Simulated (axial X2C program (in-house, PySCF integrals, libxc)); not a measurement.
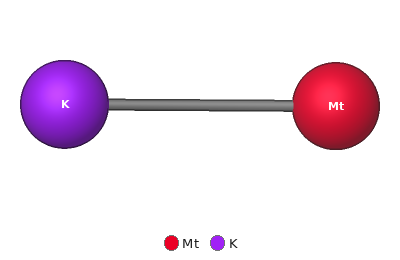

**Figure 1.** The molecule at the reference distance of 2.980 Å.

Relativistic diatomic calculation, with input and output: MtK

MtK, single determinant with Ω = 3. The distance is the PBE0 minimum at charge 0. Computed at this level: expectation values, HF and Kohn-Sham, two-component X2C with atomic mean-field Coulomb and Gaunt terms, Mt dyall-cv3z, K dyall-cv3z (cores contracted) (axial X2C program (in-house, PySCF integrals, libxc)).

Input file:
```
{"zs": [109, 19], "q": 0, "bas": ["dyall-cv3z", "dyall-cv3z"], "r0": 3.25, "levels": ["PBE0", "HF", "BHandHLYP", "TPSSh", "BP86"], "nst": 2}
```

The line is the task of a batch: nuclear charges, charge, bases, the levels to run, a first guess of the distance and further settings. This report covers the levels named above. The log is that of the reference distance, started from orbitals converged before.

Launched within a batch (the task file carries these settings):
```bash
python <driver script> task.json out
```

Output:
```
two-component X2C + atomic mean field  PBE0
basis functions 319  fitting functions 1307  grid points 5804
iter        total energy     max residual
   1     -44465.416532727     4.07e-06
   2     -44465.416532727     7.32e-06
converged
one-electron -60558.94928478  Coulomb 16497.37055186  exact exchange -175.05943619  xc functional -539.97081386  nuclear repulsion 367.76040396  atomic mean-field constant -56.56795373
```

Expectation values by level of theory:

| quantity | PBE0 | HF | BHandHLYP | TPSSh | BP86 |
| --- | --- | --- | --- | --- | --- |
| effective field for an electron dipole moment (GV/cm) | −36.3 | −462 | −39.4 | −32.9 | −16.8 |
| field gradient at the first nucleus (a.u.) | 1.07 | 1.49 | 1.00 | 1.17 | 1.03 |
| field gradient at the second nucleus (a.u.) | −0.150 | −0.145 | −0.180 | −0.127 | −0.131 |
| A∥/gI, first nucleus (MHz) | 1300 | 3960 | 1370 | 1190 | 1120 |
| A∥/gI, second nucleus (MHz) | 10.6 | −16.9 | 9.06 | 12.1 | 14.7 |

Each column comes from one determinant with 2 or more unpaired spinors, which can mix states, in a basis with contracted cores. The levels disagree widely: the effective field runs from −462 to −16.8 GV/cm, A∥/gI at the first nucleus runs from 1120 to 3960 MHz and A∥/gI at the second nucleus runs from −16.9 to 14.7 MHz. They may not all have settled in the same state, and these values aren't reliable properties of the molecule.

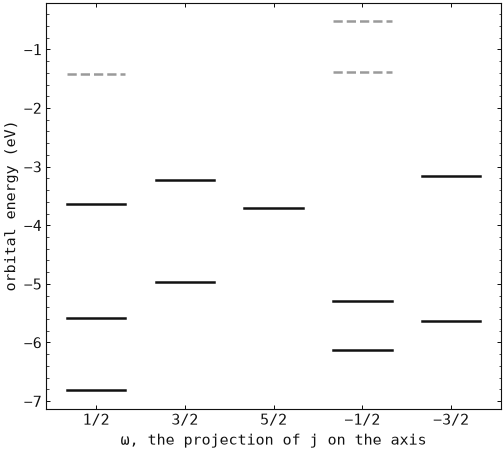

**Figure 2.** Orbital energies (PBE0) near the frontier at 2.98 Å, filled (solid) and empty (dashed). The highest filled spinor (−3/2; 93 % Mt d, 4 % K d) lies at −3.15 eV, the lowest empty one (1/2; 61 % K s, 23 % K p) at −1.42 eV.

Results in brief:

| quantity | value |
| --- | --- |
| outcome | converged; the levels of theory disagree widely |
| hardware | 1 thread of Arm Neoverse V2, 24 GiB of memory available, shared host |
| wall time | 15 s |
| peak memory | 0.75 GiB |
